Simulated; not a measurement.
# B: what a guessed cell relaxes into

Where does this trial cell of B go when cell and atoms are let free?

Method: DFT PBE, scalar-relativistic, plane waves, PAW.

## Step 1: The system as given

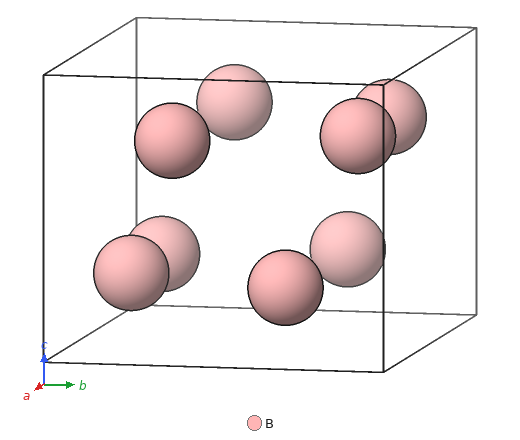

Start, viewed slightly off an axis; boron pink. The cell drawn here is the conventional one.

Coordinates:

```
CELL_PARAMETERS angstrom
2.47905 -1.98914 0.00000
2.47905 1.98914 0.00000
0.00000 0.00000 3.31514
ATOMIC_POSITIONS crystal
B 0.16819 0.50146 0.25000
B 0.83181 0.49854 0.75000
B 0.49854 0.83181 0.25000
B 0.50146 0.16819 0.75000
```

The cell is invented: random cell by space group and Wyckoff sites (Cmcm, No. 63). The dimensions are guesses.

## Step 2: Probe: one point on a coarse mesh

The input, input.yaml:

```yaml
crystal:
  lattice:
    - [2.47905342, -1.98913992, 0.0]
    - [2.47905342, 1.98913992, 0.0]
    - [0.0, 0.0, 3.31514341]
  atoms:
    - { symbol: B, position: [0.16819014, 0.50146129, 0.25] }
    - { symbol: B, position: [0.83180986, 0.49853871, 0.75] }
    - { symbol: B, position: [0.49853871, 0.83180986, 0.25] }
    - { symbol: B, position: [0.50146129, 0.16819014, 0.75] }
basis:
  ecutwfc: 420
kpoints:
  mp_grid: { grid: [6, 6, 6] }
hamiltonian:
  xc: pbe
scf:
  occupations: { method: gaussian, width: 0.1 }
  lower_state_search: "off"
output:
  forces: true
  stress: true
  eigenvalues: true
```

Started as:

```
$ dft run input.yaml --threads 1 --pin off --max-ram 2560MiB --backend cpu --events-out ev --progress --plain --runs-dir out
```

The program printed, shortened:

```text
[...]
SCF converged after 6 iterations
Free energy (F): -620.632835 eV
[...]
E sigma→0 (E₀):  -620.629669 eV
Entropy (-TS):   -0.006334 eV (-1.583 meV/atom)
Fermi energy:    7.838469 eV
[...]
--- Forces (eV/Å), atoms counted from 1 ---
  atom   1  B     -1.25447070    -0.42198877     0.00000000
  atom   2  B      1.25447070     0.42198877    -0.00000000
  atom   3  B      1.25447070    -0.42198877    -0.00000000
  atom   4  B     -1.25447070     0.42198877     0.00000000
[...]
--- Stress (GPa, compression-positive) ---
       29.508239       0.000000      -0.000000
        0.000000     -47.264330      -0.000000
       -0.000000      -0.000000     -48.539506
  P = ⅓ Tr σ = -22.0985 GPa (-220.985 kbar)
--- Band table (eV; the first three rows and the last of 52) ---
  k-point 0: bands = ["-6.2211", "2.8846", "4.7868", "4.9855", "5.5572", "6.4604", "8.9621", "11.8178", "12.7942", "15.6241"]
[...]
```

It took 2.4 s on 1 thread of Intel Xeon at 2.50GHz (Skylake/Cascade Lake), shared host; peak memory 0.31 GiB.

From the probe: pressure -22.1 GPa, largest force 1.32 eV/Å, gap on this mesh none (metal). A cheap, loose relaxation comes first.

## Step 3: A loose first relaxation

Changes to input.yaml since step 2:

```diff
@@ -23 +23,6 @@
   eigenvalues: true
+relax:
+  adjacent_minimum: "off"
+  f_tol: 0.04
+  max_steps: 70
+  cell: { stress_tol: 0.4 }
```

Started as:

```
$ dft run input.yaml --threads 1 --pin off --max-ram 2560MiB --backend cpu --events-out ev --progress --plain --runs-dir out
```

The program printed:

```text
Warning: RAYON_NUM_THREADS=1 ignored (pool sized by the plan → 1); use --threads N
Engine: dft, x86_64-unknown-linux-gnu
Pseudopotentials: kind: paw
Pseudopotential: B, paw, valence charge 3, recommended cutoff 420 eV (normal), B.paw
Functional definition: PBE
  parameter kappa = 0.804
  parameter beta = 0.06672455060314922
  exchange = pbe_x(kappa = kappa, mu = beta*pi^2/3)
  correlation = pbe_c(beta = beta)
Crystal: 4 atoms, lattice volume = 32.695 Å³
Basis set: ecut = 420 eV, 641 PW (Γ), exchange–correlation on 48×48×48 points (8 copies of the dense FFT grid, shifted against one another)
Bands: 10, of which v1, the nominal top of the filled ones, is band 6 counted from 1 (5 counted from 0)
Symmetry: 8 space group operations
Space group: Cmcm (ITA 63), of the structure as read, at distance tolerance 3.2e-5 Å
k-points: 52 of 216
Non-local potential: B, projectors of the file, l = 0: 2, l = 1: 2, l = 2: 1
PAW form: soft (Blöchl's): semilocal exchange-correlation on the pseudo side does not see the compensation charge
PAW one-centre angular grid: B, 110 points (default); XC on 64 Gauss nodes
Initial density: superposition of atomic densities (neutral atoms: chi_scale 0, normalization atom), corrected by the library's trained network
Initial wavefunctions: pseudopotential atomic-orbital guess
Functional: x = pbe(κ = 0.804, μ = 0.2195149727645171), c = pbe(β = 0.06672455060314922)
SCF iter   1: F=—  HF=-620.632801 eV  |F-HF|=—  |Δ(HF+E_count)|=         —  Δρ=4.96e-3  dr2=6.95e-3  ethr=1.77e-3  ⟨swp⟩=4.0  Hψ=2952  notcnv=0
preconditioner: auto → none  [metal: Δε(μ)=0.034 eV  Ē_g=10.114 eV  σ=0.100 eV  W_gap=0.19  n_scr=6 (ndim 8)  ℏωp=22.5 eV  f_vac=0.000  D(μ)=1.29/eV (n_scr^D=8)  sad-step TF]
SCF iter   2: F=—  HF=-620.632777 eV  |F-HF|=—  |Δ(HF+E_count)|=   2.43e-5  Δρ=2.91e-3  dr2=2.34e-3  ethr=5.79e-5  ⟨swp⟩=1.3  Hψ=997  notcnv=0
SCF iter   3: F=—  HF=-620.632816 eV  |F-HF|=—  |Δ(HF+E_count)|=   3.89e-5  Δρ=1.87e-4  dr2=9.51e-6  ethr=1.95e-5  ⟨swp⟩=2.1  Hψ=802  notcnv=0
SCF iter   4: F=—  HF=-620.632835 eV  |F-HF|=—  |Δ(HF+E_count)|=   1.94e-5  Δρ=4.22e-5  dr2=3.79e-7  ethr=7.93e-8  ⟨swp⟩=2.6  Hψ=844  notcnv=0
iter 5 did not close the SCF: its close was put off for the readings that it lacked (scf_convergence_deferred on its scf_iter line)
SCF iter   5: F=-620.632835 eV  HF=-620.632835 eV  |F-HF|=4.24e-9  |Δ(HF+E_count)|=   1.51e-7  Δρ=5.95e-6  dr2=5.93e-9  ethr=3.16e-9  ⟨swp⟩=2.1  Hψ=826  notcnv=0
SCF iter   6: F=-620.632835 eV  HF=-620.632835 eV  |F-HF|=1.21e-10  |Δ(HF+E_count)|=   5.44e-9  Δρ=7.85e-7  dr2=7.78e-11  ethr=4.94e-11  ⟨swp⟩=1.3  Hψ=1621  notcnv=0
SCF 1 converged in 6 iterations: F = -620.632835 eV  dr2 = 7.78e-11
relax step   1: F+E_penalty+E_count = -620.63283537 eV  Δ(F+E_penalty+E_count) = +0.000e0 eV  max|allowed force component| = 1.254e0 eV/Å  Δτ_max = 0.0000 Å  P = -22.099 GPa  Ω = 32.695 Å³  (6 SCF iters, dr2 threshold 1.00e-7 eV, accepted)
Crystal: 4 atoms, lattice volume = 30.703 Å³
Basis set: ecut = 420 eV, 601 PW (Γ), exchange–correlation on 48×48×48 points (8 copies of the dense FFT grid, shifted against one another)
Initial density: handed on by an earlier stage of this run
Initial wavefunctions: those handed on with the density
iter 1 solved again at ethr=1.89e-4 eV; its pass at ethr=3.10e-3 eV (dr2=2.27e-2 eV) is discarded
SCF iter   1: F=—  HF=-621.590338 eV  |F-HF|=—  |Δ(HF+E_count)|=         —  Δρ=9.78e-3  dr2=2.32e-2  ethr=1.89e-4  ⟨swp⟩=1.0  Hψ=4450  notcnv=0
preconditioner: auto → none  [insulator: Δε(μ)=0.188 eV  Ē_g=10.820 eV  σ=0.100 eV  W_gap=0.55  n_scr=6 (ndim 8)  ℏωp=23.2 eV  f_vac=0.000  D(μ)=0.51/eV (n_scr^D=0)  ε∞_Penn≈5.6]
SCF iter   2: F=—  HF=-621.585536 eV  |F-HF|=—  |Δ(HF+E_count)|=   4.80e-3  Δρ=4.33e-3  dr2=3.76e-3  ethr=1.89e-4  ⟨swp⟩=1.1  Hψ=531  notcnv=0
SCF iter   3: F=—  HF=-621.585264 eV  |F-HF|=—  |Δ(HF+E_count)|=   2.72e-4  Δρ=5.17e-4  dr2=3.82e-5  ethr=3.13e-5  ⟨swp⟩=1.8  Hψ=734  notcnv=0
SCF iter   4: F=—  HF=-621.585298 eV  |F-HF|=—  |Δ(HF+E_count)|=   3.40e-5  Δρ=4.61e-5  dr2=3.13e-7  ethr=3.33e-9  ⟨swp⟩=4.2  Hψ=3195  notcnv=0
SCF iter   5: F=-621.585298 eV  HF=-621.585298 eV  |F-HF|=3.29e-8  |Δ(HF+E_count)|=   1.46e-7  Δρ=1.02e-5  dr2=5.21e-8  ethr=2.61e-9  ⟨swp⟩=2.1  Hψ=1872  notcnv=0
SCF 2 converged in 5 iterations: F = -621.585298 eV  dr2 = 5.21e-8
relax step   2: F+E_penalty+E_count = -621.58529779 eV  Δ(F+E_penalty+E_count) = -9.525e-1 eV  max|allowed force component| = 8.468e-1 eV/Å  Δτ_max = 0.0110 Å  P = -20.205 GPa  Ω = 30.703 Å³  energy of the carried Pulay correction = +3.564e-3 eV  (5 SCF iters, dr2 threshold 4.00e-7 eV, accepted)
Crystal: 4 atoms, lattice volume = 28.491 Å³
Basis set: ecut = 420 eV, 551 PW (Γ), exchange–correlation on 48×48×48 points (8 copies of the dense FFT grid, shifted against one another)
iter 1 solved again at ethr=3.49e-4 eV; its pass at ethr=3.10e-3 eV (dr2=4.18e-2 eV) is discarded
SCF iter   1: F=—  HF=-622.235368 eV  |F-HF|=—  |Δ(HF+E_count)|=         —  Δρ=1.29e-2  dr2=4.32e-2  ethr=3.49e-4  ⟨swp⟩=1.0  Hψ=4423  notcnv=0
preconditioner: auto → none  [metal: Δε(μ)=0.115 eV  Ē_g=11.639 eV  σ=0.100 eV  W_gap=0.47  n_scr=6 (ndim 8)  ℏωp=24.1 eV  f_vac=0.000  D(μ)=0.51/eV (n_scr^D=0)]
SCF iter   2: F=—  HF=-622.221923 eV  |F-HF|=—  |Δ(HF+E_count)|=   1.34e-2  Δρ=4.98e-3  dr2=5.02e-3  ethr=3.49e-4  ⟨swp⟩=2.1  Hψ=773  notcnv=0
SCF iter   3: F=—  HF=-622.220992 eV  |F-HF|=—  |Δ(HF+E_count)|=   9.31e-4  Δρ=7.44e-4  dr2=7.75e-5  ethr=4.18e-5  ⟨swp⟩=2.1  Hψ=830  notcnv=0
SCF iter   4: F=—  HF=-622.221030 eV  |F-HF|=—  |Δ(HF+E_count)|=   3.75e-5  Δρ=1.05e-4  dr2=2.24e-6  ethr=6.46e-7  ⟨swp⟩=2.1  Hψ=811  notcnv=0
SCF iter   5: F=-622.221029 eV  HF=-622.221029 eV  |F-HF|=4.61e-8  |Δ(HF+E_count)|=   3.06e-7  Δρ=2.45e-5  dr2=6.59e-8  ethr=3.33e-9  ⟨swp⟩=5.8  Hψ=2839  notcnv=0
SCF 3 converged in 5 iterations: F = -622.221029 eV  dr2 = 6.59e-8
relax step   3: F+E_penalty+E_count = -622.22102932 eV  Δ(F+E_penalty+E_count) = -6.357e-1 eV  max|allowed force component| = 5.093e-1 eV/Å  Δτ_max = 0.0250 Å  P = -13.374 GPa  Ω = 28.491 Å³  energy of the carried Pulay correction = +7.792e-3 eV  (5 SCF iters, dr2 threshold 4.00e-7 eV, accepted)
[... from here on, the SCF cycles and remarks between the steps are left out ...]
relax step   4: F+E_penalty+E_count = -622.47669271 eV  Δ(F+E_penalty+E_count) = -2.557e-1 eV  max|allowed force component| = 7.303e-1 eV/Å  Δτ_max = 0.0469 Å  P = -1.013 GPa  Ω = 26.779 Å³  energy of the carried Pulay correction = +1.128e-2 eV  (5 SCF iters, dr2 threshold 4.00e-7 eV, accepted)
relax step   5: F+E_penalty+E_count = -622.53518467 eV  Δ(F+E_penalty+E_count) = -5.849e-2 eV  max|allowed force component| = 2.730e-1 eV/Å  Δτ_max = 0.0160 Å  P = -1.587 GPa  Ω = 26.527 Å³  energy of the carried Pulay correction = +1.181e-2 eV  (5 SCF iters, dr2 threshold 4.00e-7 eV, accepted)
relax step   6: F+E_penalty+E_count = -622.49687760 eV  Δ(F+E_penalty+E_count) = +3.831e-2 eV  max|allowed force component| = 4.736e-1 eV/Å  Δτ_max = 0.0637 Å  P = -1.329 GPa  Ω = 26.385 Å³  energy of the carried Pulay correction = +1.212e-2 eV  (5 SCF iters, dr2 threshold 4.00e-7 eV, rejected (line search))
relax step   7: F+E_penalty+E_count = -622.55533280 eV  Δ(F+E_penalty+E_count) = -2.015e-2 eV  max|allowed force component| = 9.268e-3 eV/Å  Δτ_max = 0.0173 Å  P = -0.078 GPa  Ω = 26.349 Å³  energy of the carried Pulay correction = +1.219e-2 eV  (6 SCF iters, accepted)
relax step   8: F+E_penalty+E_count = -622.55276140 eV  Δ(F+E_penalty+E_count) = +2.571e-3 eV  max|allowed force component| = 4.969e-2 eV/Å  Δτ_max = 0.0014 Å  P = -0.085 GPa  Ω = 26.385 Å³  energy of the carried Pulay correction = +1.212e-2 eV  (4 SCF iters, dr2 threshold 4.00e-7 eV, rejected (line search))
relax step   9: F+E_penalty+E_count = -622.55595763 eV  Δ(F+E_penalty+E_count) = -6.248e-4 eV  max|allowed force component| = 5.795e-3 eV/Å  Δτ_max = 0.0002 Å  P = +0.025 GPa  Ω = 26.345 Å³  energy of the carried Pulay correction = +1.220e-2 eV  (5 SCF iters, accepted)
relax step  10: F+E_penalty+E_count = -622.55566860 eV  Δ(F+E_penalty+E_count) = +2.890e-4 eV  max|allowed force component| = 4.217e-3 eV/Å  Δτ_max = 0.0000 Å  P = -0.007 GPa  Ω = 26.345 Å³  stress off target by 4.54e-1 GPa  SCF on the basis re-selected at this cell (its energy is not comparable with the rows above)  (4 SCF iters)
relax step  11: F+E_penalty+E_count = -622.55570115 eV  Δ(F+E_penalty+E_count) = -3.255e-5 eV  max|allowed force component| = 2.451e-3 eV/Å  Δτ_max = 0.0003 Å  P = -0.042 GPa  Ω = 26.345 Å³  energy of the carried Pulay correction = -1.377e-5 eV  (3 SCF iters, dr2 threshold 4.00e-7 eV, accepted)
iter 1 solved again at ethr=1.92e-8 eV; its pass at ethr=3.10e-3 eV (dr2=2.30e-6 eV) is discarded
SCF iter   1: F=—  HF=-622.555686 eV  |F-HF|=—  |Δ(HF+E_count)|=         —  Δρ=1.48e-5  dr2=2.13e-8  ethr=1.92e-8  ⟨swp⟩=3.7  Hψ=4849  notcnv=0
preconditioner: auto → none  [metal: Δε(μ)=0.054 eV  Ē_g=12.541 eV  σ=0.100 eV  W_gap=0.28  n_scr=8 (ndim 8)  ℏωp=25.1 eV  f_vac=0.000  D(μ)=0.17/eV (n_scr^D=0)]
SCF iter   2: F=—  HF=-622.555686 eV  |F-HF|=—  |Δ(HF+E_count)|=   2.70e-7  Δρ=7.32e-6  dr2=4.68e-9  ethr=1.77e-10  ⟨swp⟩=2.3  Hψ=765  notcnv=0
SCF iter   3: F=-622.555686 eV  HF=-622.555686 eV  |F-HF|=1.13e-11  |Δ(HF+E_count)|=   2.76e-9  Δρ=5.51e-7  dr2=6.10e-11  ethr=2.13e-11  ⟨swp⟩=5.1  Hψ=2115  notcnv=0
SCF 12 converged in 3 iterations: F = -622.555686 eV  dr2 = 6.10e-11
relax step  12: F+E_penalty+E_count = -622.55568556 eV  Δ(F+E_penalty+E_count) = +1.559e-5 eV  max|allowed force component| = 2.407e-3 eV/Å  Δτ_max = 0.0000 Å  P = -0.042 GPa  Ω = 26.345 Å³  stress off target by 1.07e-1 GPa  SCF on the basis re-selected at this cell (its energy is not comparable with the rows above)  (3 SCF iters)
basis re-selected at this cell: Δ(F+E_penalty+E_count) = +1.559e-5 eV, ΔP = -0.000 GPa vs the last step (what re-selecting the basis moved, of the pressure what is left beyond the Pulay correction that the steps carried, after the strain that the cell walked since its last selection, with what the two solves' SCF thresholds leave and, on support functions, any second-order correction that the steps lacked; it is no measure of the basis error at this ecutwfc). This SCF's stress stands 1.07e-1 GPa from its target on what of the cell is left free (relax.cell.stress_tol is 4.00e-1 GPa) and its largest allowed force component is 2.41e-3 eV/Å (relax.f_tol is 4.00e-2 eV/Å): within both
SCF converged after 3 iterations
Free energy (F): -622.555686 eV
Harris-Foulkes:  -622.555686 eV  (|F-HF|=1.13e-11)
Internal energy: -622.554821 eV  (E = F + TS)
E sigma→0 (E₀):  -622.555253 eV
Entropy (-TS):   -0.000864 eV (-0.216 meV/atom)
Fermi energy:    11.771635 eV
--- Per-component energies (eV) ---
  E_band       = 47.919937
  E_kinetic    = 200.097408
  E_local      = -62.300364  (includes V_loc(G=0)·N_el)
  E_nonlocal   = 44.558865
  E_hartree    = 15.345312
  E_xc         = -129.990572
  E_vxc        = -154.558530  (∫ρ·V_xc dr)
  E_paw        = -314.290891  (= ΣΔE_a)
  E_vpaw       = -10.568094  (= ΣTr[D̂ρ^β])
  E_aug_tail   = -0.000012  (compensation charges beyond the density's cutoff)
  E_ewald      = -375.974566
  E_smearing   = -0.000864  (= −TS)
  E_closure    = 0.000000  (closes the sum)
  Σ components = -622.555686   (vs F -622.555686, Δ=0.00e0)
--- Forces (eV/Å), atoms counted from 1 ---
  atom   1  B      0.00058918    -0.00240748     0.00000000
  atom   2  B     -0.00058918     0.00240748    -0.00000000
  atom   3  B     -0.00058918    -0.00240748     0.00000000
  atom   4  B      0.00058918     0.00240748    -0.00000000
  max |Σ_I F_I| component: 5.55e-17 eV/Å
--- Stress (GPa, compression-positive) ---
       -0.106791       0.000000      -0.000000
        0.000000       0.001962       0.000000
       -0.000000       0.000000      -0.022163
  P = ⅓ Tr σ = -0.0423 GPa (-0.423 kbar)
--- Band table (eV; the first three rows and the last of 52) ---
  k-point 0: bands = ["-5.7070", "4.5500", "6.5079", "7.3395", "7.9645", "10.1894", "12.3590", "14.4423", "14.7432", "17.3304"]
  k-point 1: bands = ["-5.3469", "2.7586", "6.7015", "7.7082", "7.9587", "10.5299", "14.3941", "14.5590", "14.8165", "16.8731"]
  k-point 2: bands = ["-4.2697", "-0.0661", "7.1742", "7.8937", "8.7343", "10.6930", "14.3951", "14.9065", "15.8186", "16.2057"]
  k-point 51: bands = ["0.4652", "0.4652", "2.6361", "2.6361", "6.3452", "6.3452", "12.8429", "12.8429", "22.3387", "22.3387"]
--- Relaxed structure (10 steps of the walk, 8 accepted, 2 SCFs on fresh bases) ---
  F+E_penalty+E_count = -622.55568556 eV   max|allowed force component| = 2.407e-3 eV/Å   (the final SCF, on the basis selected at the relaxed cell)
  cell:  # Å, volume = 26.3446 Å³
    - [2.6490161258618175, -1.6674473392307319, 1.1087208727081642e-32]
    - [2.6490161258618175, 1.6674473392307319, 1.563983049620405e-32]
    - [1.7271511176963688e-32, 3.7937487213389946e-33, 2.9821203653546013]
  atoms:
    - { symbol: B, position: [0.1859825718897968, 0.4864798181471559, 0.25] }
    - { symbol: B, position: [0.8140174281102031, 0.5135201818528439, 0.75] }
    - { symbol: B, position: [0.5135201818528439, 0.8140174281102031, 0.25] }
    - { symbol: B, position: [0.4864798181471559, 0.1859825718897968, 0.75] }
```

Wall time 28 s (1 thread of Intel Xeon at 2.50GHz (Skylake/Cascade Lake), shared host); peak memory 0.33 GiB.

Relaxation path:

```csv
step,E - E(step 1) (eV/cell),largest force component (eV/Å),pressure (GPa),volume (Å³)
1,0.0000,1.2545,-22.10,32.70
2,-0.9525,0.8468,-20.21,30.70
3,-1.5882,0.5093,-13.37,28.49
4,-1.8439,0.7303,-1.01,26.78
5,-1.9023,0.2730,-1.59,26.53
6,-1.8640,0.4736,-1.33,26.38
7,-1.9225,0.0093,-0.08,26.35
8,-1.9199,0.0497,-0.08,26.39
9,-1.9231,0.0058,0.02,26.34
10,-1.9228,0.0042,-0.01,26.34
11,-1.9229,0.0025,-0.04,26.34
12,-1.9229,0.0024,-0.04,26.34
```

Step 1 is the start. Steps 10, 12 each repeat the geometry before them on a plane-wave basis chosen anew, so the energy can jump there without any move. Steps 6, 8 were tried and not accepted.

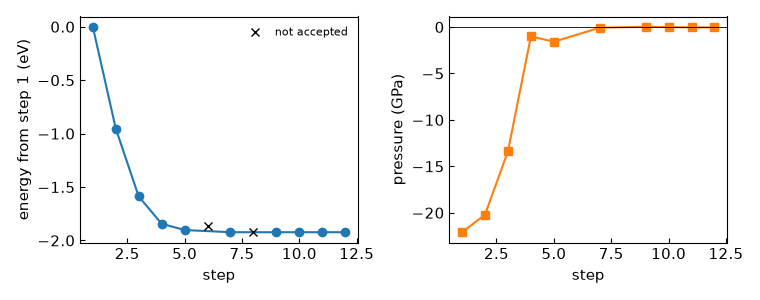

Energy and pressure along the relaxation.

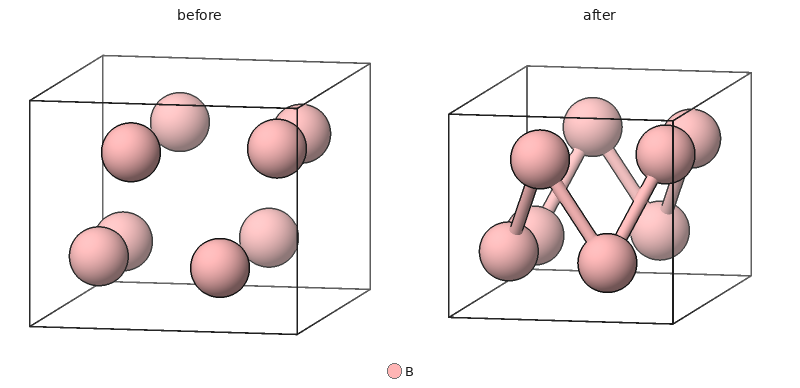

Before and after, at one scale.

Lengths and angles in the start's conventional setting:

|  | before | after | change |
| --- | --- | --- | --- |
| a (Å) | 4.958 | 5.298 | +6.9 % |
| b (Å) | 3.978 | 3.335 | -16.2 % |
| c (Å) | 3.315 | 2.982 | -10.0 % |
| volume (Å³/atom) | 8.17 | 6.59 | -19.4 % |
| shortest distance (Å) | 1.638 | 1.735 | +5.9 % |
| space group (0.01 Å) | Cmcm | Cmcm | same |

Forces and stress were held to the start's 8 operations: a distortion of lower symmetry was not tested.

(Continued in part 2 of 2.)
